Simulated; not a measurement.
# Layer-resolved density of states of two layers of 1T-SnF₂

The density of states of two layers of 1T-SnF₂, projected onto the atoms of each layer (PBE-D3(BJ), 24 × 24 k-points in the plane). Symbols along the top name the layers, the dashed line is the valence edge. The brightest or darkest 1 % of values share one colour.

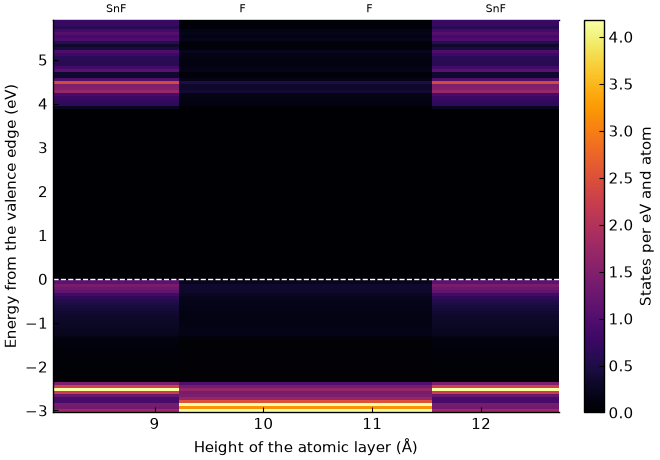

On this mesh of k-points the gap is 3.93 eV, and no layer has states in it. In the top 1 eV of the valence band the SnF layers at 8.6 and 12.1 Å have the most states per atom (0.65 per eV), in the lowest 1 eV of the conduction band the SnF layers at 8.6 and 12.1 Å (0.97). Spin–orbit coupling is left out. The sheet is a model: the run doesn't tell whether it can be made.

Values given without a source come from calculations.

The run (SCF and DOS, PBE-D3(BJ), SnF2, 6 atoms, k-mesh 24×24×1, cutoff 600 eV) took 2.5 min on 2 threads of Arm Neoverse N1, shared host.
